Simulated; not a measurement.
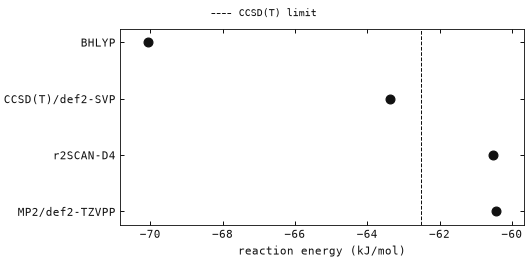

Electronic reaction energy of C₂H₉NSi (CN(C)[SiH3]) + SnH₄O ([OH][SnH3]) → SnSiH₆O ([SiH3][O][SnH3]) + C₂H₇N (CNC) (SMILES in brackets) at several levels (functionals in def2-TZVPP unless a basis is named), isolated molecules at PBE0-D4 triple-zeta geometries, minima by their frequencies, no zero-point or thermal terms. The line is frozen-core CCSD(T) at the basis limit (MP2 extrapolated from triple and quadruple zeta, plus CCSD(T) less MP2 in a smaller set). No dispersion term is added to BHLYP. The distance of CCSD(T)/def2-SVP and MP2/def2-TZVPP to the limit includes basis error. Core potentials past Kr.

**Which level comes closest to the line (CCSD(T) limit), and which misses most?**

Closest CCSD(T)/def2-SVP (−63.4 kJ/mol), against −62.5 kJ/mol; farthest BHLYP (−70.1 kJ/mol).

**What range do the values span, the line included?**

From −70.1 kJ/mol (BHLYP) to −60.4 kJ/mol (MP2/def2-TZVPP).

Known limits of this run: outer-core shells are correlated without core-valence functions, which makes the correlated values less sure; spin-orbit coupling is left out, and with Sn it can shift these values.
